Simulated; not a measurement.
# Run report: Au$_{3}$Br, geometry relaxation (part 1 of 2)

The run: geometry relaxation of Au$_{3}$Br (P6/mmm, 4 atoms in the cell). Method and program: DFT PBE, scalar-relativistic, plane waves, PAW, no spin polarisation.

The structure was made by swapping elements on the sites of another compound; it need not be a known phase. It belongs to a series of runs on one base structure; here: Li3N type (P6/mmm, No. 191). Figures and captions count atoms from 1; the log counts them from 0 in places.

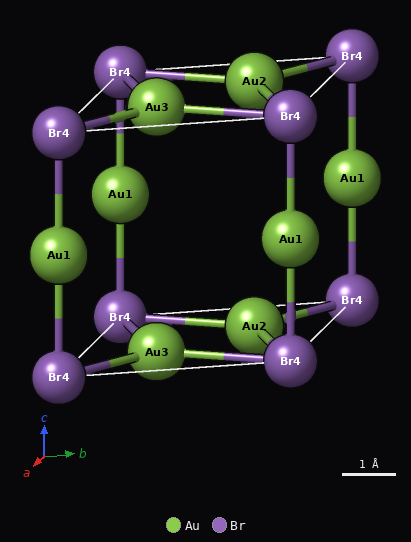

The input geometry (ball-and-stick view of the cell of the calculation, seen slightly off an axis; atoms are numbered from 1 in the order of the input).

Input
```yaml
crystal:
  lattice:
    - [4.5981878721, 0.0, 0.0]
    - [-2.2990939361, 3.9821475087, 0.0]
    - [0.0, 0.0, 4.8529101402]
  atoms:
    - { symbol: Au, position: [0.0, 0.0, 0.5] }
    - { symbol: Au, position: [0.3333333333, 0.6666666667, 0.0] }
    - { symbol: Au, position: [0.6666666667, 0.3333333333, 0.0] }
    - { symbol: Br, position: [0.0, 0.0, 0.0] }
basis:
  ecutwfc: 420
kpoints:
  mp_grid: { grid: [6, 6, 4] }
hamiltonian:
  xc: pbe
scf:
  occupations: { method: gaussian, width: 0.1 }
  lower_state_search: "off"
output:
  forces: true
  stress: true
  eigenvalues: true
relax:
  adjacent_minimum: "off"
  f_tol: 0.04
  max_steps: 70
  cell: { stress_tol: 0.4 }
```

Machine: 1 thread of Intel Xeon (Granite Rapids), 192 GiB of memory available, shared host.

Launched with:
```bash
dft run input.yaml --threads 1 --pin off --max-ram 2560MiB --backend cpu --events-out ev --progress --plain --runs-dir out
```

Output
```
Engine: dft, x86_64-unknown-linux-gnu
Pseudopotentials: kind: paw
Pseudopotential: Au, paw, valence charge 19, recommended cutoff 420 eV (normal), Au.paw
Pseudopotential: Br, paw, valence charge 7, recommended cutoff 420 eV (normal), Br.paw
Functional definition: PBE
  parameter kappa = 0.804
  parameter beta = 0.06672455060314922
  exchange = pbe_x(kappa = kappa, mu = beta*pi^2/3)
  correlation = pbe_c(beta = beta)
Crystal: 4 atoms, lattice volume = 88.860 Å³
Basis set: ecut = 420 eV, 1739 PW (Γ), exchange–correlation on 64×64×72 points (8 copies of the dense FFT grid, shifted against one another)
Bands: 39, of which v1, the nominal top of the filled ones, is band 32 counted from 1 (31 counted from 0)
Symmetry: 24 space group operations
Space group: P6/mmm (ITA 191), of the structure as read, at distance tolerance 4.5e-5 Å
k-points: 21 of 144
Non-local potential: Au, projectors of the file, l = 0: 3, l = 1: 2, l = 2: 2, l = 3: 1
Non-local potential: Br, projectors of the file, l = 0: 2, l = 1: 2, l = 2: 2
PAW form: soft (Blöchl's): semilocal exchange-correlation on the pseudo side does not see the compensation charge
PAW one-centre angular grid: Au, 590 points (default); XC on 64 Gauss nodes
PAW one-centre angular grid: Br, 110 points (default); XC on 64 Gauss nodes
Initial density: superposition of atomic densities (neutral atoms: chi_scale 0, normalization atom), corrected by the library's trained network
Initial wavefunctions: pseudopotential atomic-orbital guess
Functional: x = pbe(κ = 0.804, μ = 0.2195149727645171), c = pbe(β = 0.06672455060314922)
SCF iter   1: F=—  HF=-42227.006667 eV  |F-HF|=—  |Δ(HF+E_count)|=         —  Δρ=4.29e-3  dr2=1.37e-2  ethr=1.77e-3  ⟨swp⟩=6.8  Hψ=3399  notcnv=0  defer=5
preconditioner: auto → LDOS  [insulator: Δε(μ)=0.193 eV  Ē_g=9.572 eV  σ=0.100 eV  W_gap=0.50  n_scr=20 (ndim 8)  ℏωp=24.9 eV  f_vac=0.104  D(μ)=2.82/eV (n_scr^D=20)  ε∞_Penn≈7.8  β→1.0]
SCF iter   2: F=—  HF=-42227.006874 eV  |F-HF|=—  |Δ(HF+E_count)|=   2.07e-4  Δρ=2.29e-3  dr2=4.62e-3  ethr=2.14e-5  ⟨swp⟩=2.6  Hψ=1599  notcnv=0  defer=6
SCF iter   3: F=—  HF=-42227.005826 eV  |F-HF|=—  |Δ(HF+E_count)|=   1.05e-3  Δρ=9.79e-4  dr2=1.30e-3  ethr=7.22e-6  ⟨swp⟩=2.0  Hψ=1394  notcnv=0  defer=6
SCF iter   4: F=—  HF=-42227.005522 eV  |F-HF|=—  |Δ(HF+E_count)|=   3.05e-4  Δρ=4.08e-4  dr2=2.09e-4  ethr=2.03e-6  ⟨swp⟩=2.0  Hψ=1106  notcnv=0  defer=6
SCF iter   5: F=—  HF=-42227.005456 eV  |F-HF|=—  |Δ(HF+E_count)|=   6.55e-5  Δρ=1.08e-4  dr2=1.52e-5  ethr=3.27e-7  ⟨swp⟩=2.0  Hψ=1173  notcnv=0  defer=6
SCF iter   6: F=—  HF=-42227.005445 eV  |F-HF|=—  |Δ(HF+E_count)|=   1.06e-5  Δρ=4.02e-5  dr2=1.51e-6  ethr=2.37e-8  ⟨swp⟩=2.0  Hψ=1202  notcnv=0  defer=6
SCF iter   7: F=-42227.005445 eV  HF=-42227.005445 eV  |F-HF|=2.60e-8  |Δ(HF+E_count)|=   3.00e-7  Δρ=9.12e-6  dr2=8.74e-8  ethr=1.56e-10  ⟨swp⟩=8.7  Hψ=4544  notcnv=0
SCF 1 converged in 7 iterations: F = -42227.005445 eV  dr2 = 8.74e-8
  greatest PAW one-centre occupation: 1.000 electrons in one spin orbital (limit 2), on the Au atom at site 2 (counted from 0), in its partial waves of l = 0
relax step   1: F+E_penalty+E_count = -42227.00544509 eV  Δ(F+E_penalty+E_count) = +0.000e0 eV  max|allowed force component| = 1.665e-16 eV/Å  Δτ_max = 0.0000 Å  P = +20.656 GPa  Ω = 88.860 Å³  (7 SCF iters, dr2 threshold 1.00e-7 eV, accepted)
Crystal: 4 atoms, lattice volume = 100.475 Å³
Basis set: ecut = 420 eV, 1961 PW (Γ), exchange–correlation on 64×64×72 points (8 copies of the dense FFT grid, shifted against one another)
Initial density: handed on by an earlier stage of this run
Initial wavefunctions: those handed on with the density
iter 1 solved again at ethr=9.06e-5 eV; its pass at ethr=3.10e-3 eV (dr2=5.80e-2 eV) is discarded
SCF iter   1: F=—  HF=-42228.015689 eV  |F-HF|=—  |Δ(HF+E_count)|=         —  Δρ=6.69e-3  dr2=5.95e-2  ethr=9.06e-5  ⟨swp⟩=1.2  Hψ=4348  notcnv=0
preconditioner: auto → LDOS  [metal: Δε(μ)=0.067 eV  Ē_g=8.963 eV  σ=0.100 eV  W_gap=0.37  n_scr=22 (ndim 8)  ℏωp=23.4 eV  f_vac=0.126  D(μ)=2.67/eV (n_scr^D=20)  β→1.0]
SCF iter   2: F=—  HF=-42228.003937 eV  |F-HF|=—  |Δ(HF+E_count)|=   1.18e-2  Δρ=5.46e-3  dr2=2.67e-2  ethr=9.06e-5  ⟨swp⟩=2.1  Hψ=1381  notcnv=0
SCF iter   3: F=—  HF=-42227.998566 eV  |F-HF|=—  |Δ(HF+E_count)|=   5.37e-3  Δρ=1.26e-3  dr2=2.19e-3  ethr=4.18e-5  ⟨swp⟩=2.9  Hψ=1411  notcnv=0
SCF iter   4: F=—  HF=-42227.998040 eV  |F-HF|=—  |Δ(HF+E_count)|=   5.26e-4  Δρ=3.10e-4  dr2=1.96e-4  ethr=3.43e-6  ⟨swp⟩=2.0  Hψ=1204  notcnv=0
SCF iter   5: F=—  HF=-42227.997994 eV  |F-HF|=—  |Δ(HF+E_count)|=   4.63e-5  Δρ=1.49e-4  dr2=2.40e-5  ethr=3.06e-7  ⟨swp⟩=2.0  Hψ=1205  notcnv=0
SCF iter   6: F=—  HF=-42227.997986 eV  |F-HF|=—  |Δ(HF+E_count)|=   7.32e-6  Δρ=3.94e-5  dr2=1.95e-6  ethr=3.75e-8  ⟨swp⟩=2.0  Hψ=1409  notcnv=0
SCF iter   7: F=-42227.997986 eV  HF=-42227.997986 eV  |F-HF|=8.89e-8  |Δ(HF+E_count)|=   2.00e-7  Δρ=9.77e-6  dr2=1.47e-7  ethr=6.25e-10  ⟨swp⟩=7.7  Hψ=3549  notcnv=0
SCF 2 converged in 7 iterations: F = -42227.997986 eV  dr2 = 1.47e-7
relax step   2: F+E_penalty+E_count = -42227.99798604 eV  Δ(F+E_penalty+E_count) = -9.925e-1 eV  max|allowed force component| = 2.683e-16 eV/Å  Δτ_max = 0.0000 Å  P = +7.185 GPa  Ω = 100.475 Å³  energy of the carried Pulay correction = -3.207e-3 eV  (7 SCF iters, dr2 threshold 4.00e-7 eV, accepted)
Crystal: 4 atoms, lattice volume = 107.966 Å³
Basis set: ecut = 420 eV, 2111 PW (Γ), exchange–correlation on 64×64×72 points (8 copies of the dense FFT grid, shifted against one another)
iter 1 solved again at ethr=2.79e-5 eV; its pass at ethr=3.10e-3 eV (dr2=1.79e-2 eV) is discarded
SCF iter   1: F=—  HF=-42228.214583 eV  |F-HF|=—  |Δ(HF+E_count)|=         —  Δρ=3.78e-3  dr2=1.98e-2  ethr=2.79e-5  ⟨swp⟩=2.0  Hψ=4032  notcnv=0
preconditioner: auto → LDOS  [metal: Δε(μ)=0.065 eV  Ē_g=8.544 eV  σ=0.100 eV  W_gap=0.34  n_scr=22 (ndim 8)  ℏωp=22.6 eV  f_vac=0.152  D(μ)=2.39/eV (n_scr^D=20)  β→1.0]
SCF iter   2: F=—  HF=-42228.211658 eV  |F-HF|=—  |Δ(HF+E_count)|=   2.93e-3  Δρ=3.34e-3  dr2=1.18e-2  ethr=2.79e-5  ⟨swp⟩=2.2  Hψ=1308  notcnv=0
SCF iter   3: F=—  HF=-42228.209078 eV  |F-HF|=—  |Δ(HF+E_count)|=   2.58e-3  Δρ=7.08e-4  dr2=8.30e-4  ethr=1.84e-5  ⟨swp⟩=3.1  Hψ=1479  notcnv=0
SCF iter   4: F=—  HF=-42228.208860 eV  |F-HF|=—  |Δ(HF+E_count)|=   2.18e-4  Δρ=1.80e-4  dr2=8.00e-5  ethr=1.30e-6  ⟨swp⟩=2.1  Hψ=1194  notcnv=0
SCF iter   5: F=—  HF=-42228.208817 eV  |F-HF|=—  |Δ(HF+E_count)|=   4.26e-5  Δρ=5.53e-5  dr2=3.04e-6  ethr=1.25e-7  ⟨swp⟩=2.0  Hψ=1211  notcnv=0
SCF iter   6: F=-42228.208816 eV  HF=-42228.208816 eV  |F-HF|=2.19e-7  |Δ(HF+E_count)|=   8.21e-7  Δρ=1.75e-5  dr2=3.44e-7  ethr=6.25e-10  ⟨swp⟩=7.0  Hψ=3708  notcnv=0
SCF 3 converged in 6 iterations: F = -42228.208816 eV  dr2 = 3.44e-7
relax step   3: F+E_penalty+E_count = -42228.20881623 eV  Δ(F+E_penalty+E_count) = -2.108e-1 eV  max|allowed force component| = 1.712e-16 eV/Å  Δτ_max = 0.0000 Å  P = +2.231 GPa  Ω = 107.966 Å³  energy of the carried Pulay correction = -5.087e-3 eV  (6 SCF iters, dr2 threshold 4.00e-7 eV, accepted)
Crystal: 4 atoms, lattice volume = 112.841 Å³
Basis set: ecut = 420 eV, 2195 PW (Γ), exchange–correlation on 64×64×72 points (8 copies of the dense FFT grid, shifted against one another)
iter 1 solved again at ethr=1.27e-5 eV; its pass at ethr=3.10e-3 eV (dr2=8.11e-3 eV) is discarded
SCF iter   1: F=—  HF=-42228.242924 eV  |F-HF|=—  |Δ(HF+E_count)|=         —  Δρ=2.36e-3  dr2=8.64e-3  ethr=1.27e-5  ⟨swp⟩=2.0  Hψ=4076  notcnv=0
preconditioner: auto → LDOS  [insulator: Δε(μ)=0.111 eV  Ē_g=8.313 eV  σ=0.100 eV  W_gap=0.56  n_scr=22 (ndim 8)  ℏωp=22.1 eV  f_vac=0.163  D(μ)=2.05/eV (n_scr^D=8)  ε∞_Penn≈8.1  β→1.0]
SCF iter   2: F=—  HF=-42228.241840 eV  |F-HF|=—  |Δ(HF+E_count)|=   1.08e-3  Δρ=2.19e-3  dr2=5.41e-3  ethr=1.27e-5  ⟨swp⟩=2.0  Hψ=1353  notcnv=0
SCF iter   3: F=—  HF=-42228.240524 eV  |F-HF|=—  |Δ(HF+E_count)|=   1.32e-3  Δρ=4.47e-4  dr2=3.36e-4  ethr=8.45e-6  ⟨swp⟩=2.6  Hψ=1312  notcnv=0
SCF iter   4: F=—  HF=-42228.240409 eV  |F-HF|=—  |Δ(HF+E_count)|=   1.16e-4  Δρ=9.41e-5  dr2=2.30e-5  ethr=5.26e-7  ⟨swp⟩=2.1  Hψ=1189  notcnv=0
SCF iter   5: F=—  HF=-42228.240405 eV  |F-HF|=—  |Δ(HF+E_count)|=   3.84e-6  Δρ=2.81e-5  dr2=7.55e-7  ethr=3.59e-8  ⟨swp⟩=2.0  Hψ=1211  notcnv=0
SCF iter   6: F=-42228.240405 eV  HF=-42228.240405 eV  |F-HF|=4.24e-8  |Δ(HF+E_count)|=   1.49e-7  Δρ=8.22e-6  dr2=7.29e-8  ethr=6.25e-10  ⟨swp⟩=6.4  Hψ=3268  notcnv=0
SCF 4 converged in 6 iterations: F = -42228.240405 eV  dr2 = 7.29e-8
relax step   4: F+E_penalty+E_count = -42228.24040476 eV  Δ(F+E_penalty+E_count) = -3.159e-2 eV  max|allowed force component| = 9.714e-17 eV/Å  Δτ_max = 0.0000 Å  P = -0.033 GPa  Ω = 112.841 Å³  energy of the carried Pulay correction = -6.247e-3 eV  (6 SCF iters, dr2 threshold 4.00e-7 eV, accepted)
Basis set: ecut = 420 eV, 2195 PW (Γ), exchange–correlation on 72×72×72 points (8 copies of the dense FFT grid, shifted against one another)
Initial wavefunctions: pseudopotential atomic-orbital guess (no wavefunctions were taken with the density)
iter 1 solved again at ethr=8.25e-7 eV; its pass at ethr=3.10e-3 eV (dr2=5.28e-4 eV) is discarded
SCF iter   1: F=—  HF=-42228.147786 eV  |F-HF|=—  |Δ(HF+E_count)|=         —  Δρ=2.73e-3  dr2=3.45e-4  ethr=8.25e-7  ⟨swp⟩=3.7  Hψ=5248  notcnv=0
preconditioner: auto → LDOS  [insulator: Δε(μ)=0.102 eV  Ē_g=8.295 eV  σ=0.100 eV  W_gap=0.52  n_scr=22 (ndim 8)  ℏωp=22.1 eV  f_vac=0.164  D(μ)=2.14/eV (n_scr^D=8)  ε∞_Penn≈8.1  β→1.0]
SCF iter   2: F=—  HF=-42228.248431 eV  |F-HF|=—  |Δ(HF+E_count)|=   1.01e-1  Δρ=5.38e-4  dr2=3.97e-4  ethr=5.39e-7  ⟨swp⟩=3.3  Hψ=1774  notcnv=0
SCF iter   3: F=—  HF=-42228.247279 eV  |F-HF|=—  |Δ(HF+E_count)|=   1.15e-3  Δρ=2.40e-4  dr2=1.17e-5  ethr=5.39e-7  ⟨swp⟩=2.2  Hψ=1224  notcnv=0
SCF iter   4: F=—  HF=-42228.248299 eV  |F-HF|=—  |Δ(HF+E_count)|=   1.02e-3  Δρ=3.95e-5  dr2=1.41e-6  ethr=1.82e-8  ⟨swp⟩=2.0  Hψ=1280  notcnv=0
SCF iter   5: F=—  HF=-42228.248303 eV  |F-HF|=—  |Δ(HF+E_count)|=   3.39e-6  Δρ=1.59e-5  dr2=3.19e-7  ethr=2.21e-9  ⟨swp⟩=2.1  Hψ=1169  notcnv=0
SCF iter   6: F=—  HF=-42228.248304 eV  |F-HF|=—  |Δ(HF+E_count)|=   1.34e-6  Δρ=4.27e-6  dr2=2.77e-8  ethr=4.99e-10  ⟨swp⟩=2.3  Hψ=1251  notcnv=0
SCF iter   7: F=-42228.248304 eV  HF=-42228.248304 eV  |F-HF|=1.43e-9  |Δ(HF+E_count)|=   5.46e-8  Δρ=8.68e-7  dr2=1.17e-9  ethr=4.00e-12  ⟨swp⟩=4.0  Hψ=3324  notcnv=0
SCF 5 converged in 7 iterations: F = -42228.248304 eV  dr2 = 1.17e-9
relax step   5: F+E_penalty+E_count = -42228.24830410 eV  Δ(F+E_penalty+E_count) = -7.899e-3 eV  max|allowed force component| = 1.064e-16 eV/Å  Δτ_max = 0.0000 Å  P = +0.104 GPa  Ω = 112.841 Å³  stress off target by 2.01e-1 GPa  SCF on the basis re-selected at this cell (its energy is not comparable with the rows above)  (7 SCF iters)
```

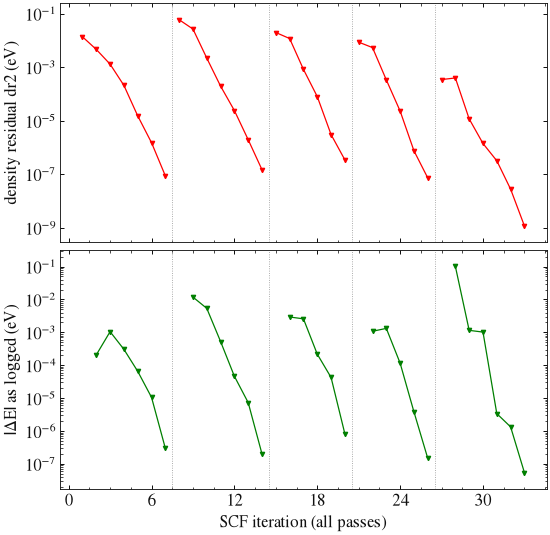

Convergence of the self-consistent field: density residual dr2 and size of the energy change against the SCF iteration. The dotted lines part the SCF passes of the relaxation: geometry steps, rejected trials and re-solves on a re-selected basis. The 5 passes take 6 to 7 iterations each, 33 in all.

Run time: the PBE cell relaxation behind this (4 atoms in its input) took 10 s of wall time on one thread of Intel Xeon 6975P-C (Granite Rapids). The machine was shared, and the program was a development build.
